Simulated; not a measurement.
System: SrTlI3, space group Pm-3m, 5 atoms in the cell, cubic perovskite type.

```cif
data_structure
_symmetry_space_group_name_H-M 'P 1'
_symmetry_Int_Tables_number 1
_cell_length_a 6.2937
_cell_length_b 6.2937
_cell_length_c 6.2937
_cell_angle_alpha 90.000
_cell_angle_beta 90.000
_cell_angle_gamma 90.000
_cell_volume 249.30
loop_
_atom_site_label
_atom_site_type_symbol
_atom_site_fract_x
_atom_site_fract_y
_atom_site_fract_z
_atom_site_occupancy
Tl1 Tl 0.00000 0.00000 0.00000 1
Sr1 Sr 0.50000 0.50000 0.50000 1
I1 I 0.50000 0.50000 0.00000 1
I2 I 0.50000 0.00000 0.50000 1
I3 I 0.00000 0.50000 0.50000 1
```

DFT, r2SCAN+rVV10, plane waves, PAW, no spin polarisation, 6×6×6 k mesh, 500 eV cutoff.

What does the calculation give for the electronic structure?

There is a gap; over the k points computed it is 2.87 eV (indirect; the smallest direct gap is 3.21 eV). The upper group of valence states starts about 2.7 eV under the valence-band top, with a gap beneath it; it holds about 18 electrons a cell.

Spin-orbit coupling is left out, which matters for Tl and I.

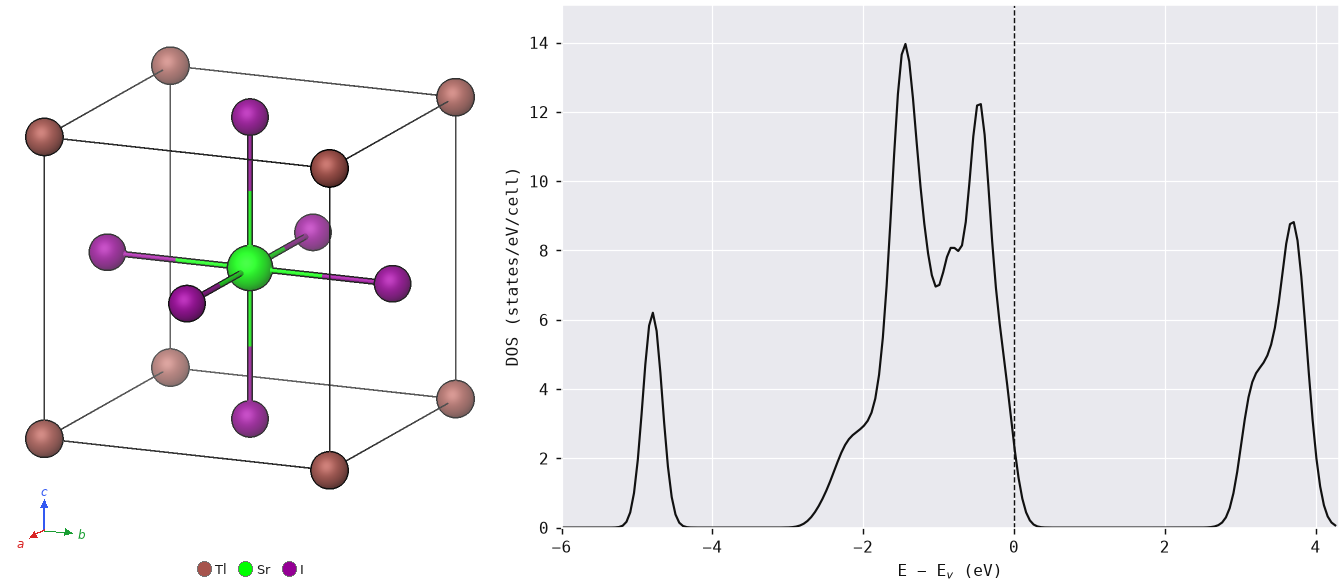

Density of states, beside the structure. Energies are counted from the top of the valence band. The curve is built from the levels of the k mesh with Gaussians 0.3 eV wide, which also blur the band edges.

Timing: the r2SCAN+rVV10 single point behind this (5 atoms in its input) took 24 s of wall time on 2 threads of Arm Neoverse V2, with a peak memory of 1.3 GiB. Launch command: `dft run input.yaml --threads 2 --pin off --max-ram 2211MiB --backend cpu --events-out ev --progress --plain --runs-dir out`. The host was shared, so the time is rough. The program was a development build.
